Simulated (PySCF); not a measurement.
## Electronic structure of C2H12BOPSi2 (SMILES CB(C)P[SiH2]O[SiH3]) in real space

```xyz
19

C    -1.2089   -0.1909    1.3200
B    -1.4588    0.2924   -0.1616
C    -2.6428    1.2922   -0.4766
P    -0.4366   -0.4406   -1.5502
Si    1.5951    0.3916   -1.1793
O     2.2516   -0.3532    0.0962
Si    2.6390   -1.5309    1.1401
H    -1.3525    0.6056    2.0489
H    -1.9383   -0.9635    1.5691
H    -0.2238   -0.6259    1.4822
H    -3.1533    1.0553   -1.4097
H    -2.2471    2.3023   -0.5977
H    -3.3895    1.3415    0.3139
H    -0.7780    0.4164   -2.5840
H     1.6977    1.8090   -0.8199
H     2.4036    0.0706   -2.3565
H     1.7896   -2.6920    0.8827
H     2.3911   -0.9500    2.4587
H     4.0518   -1.8205    0.9112
```

Geometry: GFN2-xTB.

Computed with PBE0/def2-SVPD, SCF density, gas phase (PySCF).

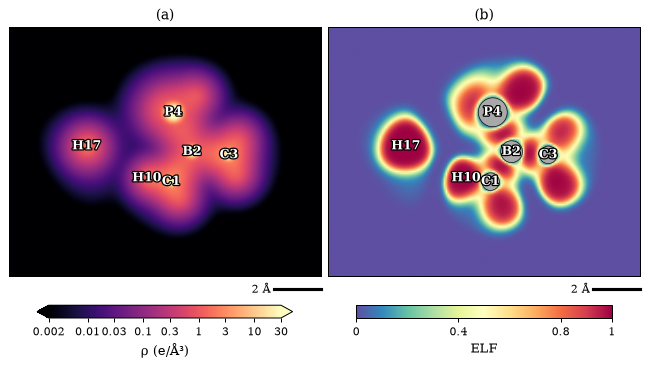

Figure 1. (a) total electron density; (b) electron localisation function on the plane of atoms C3, B2 and P4. Grey discs cover the atomic cores in the ELF map.

Question: What does the map show?

Answer: The plane passes through C, B, P and H nuclei.
C–B (1.58 Å): ρ at the midpoint is about 1.4 e/Å³; the ELF peaks at about 1 between the atoms, as expected for localised, covalent bonding.
B–P (1.87 Å): the density is about 1 e/Å³ at the midpoint; the ELF peaks at about 0.95 between the atoms: localised, covalent bonding.
C–H (1.09 Å): ρ is about 1.9 e/Å³ halfway; the ELF climbs to about 1 towards the hydrogen, as it does in any bond to H: an ordinary covalent bond to hydrogen.

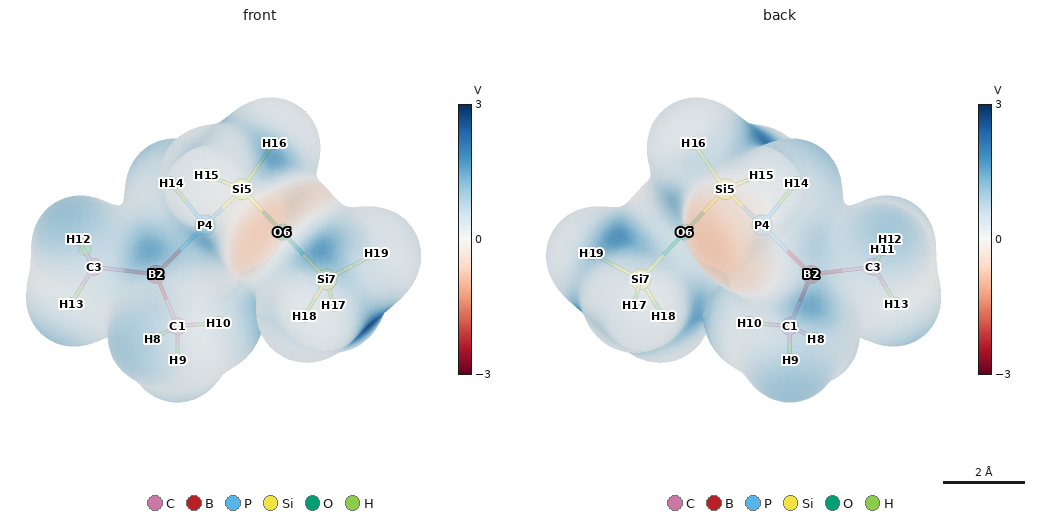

Figure 2. The molecular electrostatic potential painted on the density surface at 0.004 e/bohr³, seen from the front and from behind; the colour scale runs from red (negative) to blue (positive).

Question: Describe the electrostatic potential map.

Answer: The most negative region (about −0.7 V) lies over P4, the most positive (about +2.3 V) over Si5 and Si7.

Cost: the TDDFT PBE0/def2-SVPD run behind this (19 atoms in its input) took 1.7 min (wall time) on one thread of Arm Neoverse N1, with a peak memory of 0.97 GiB. The host was shared, so the time is rough.
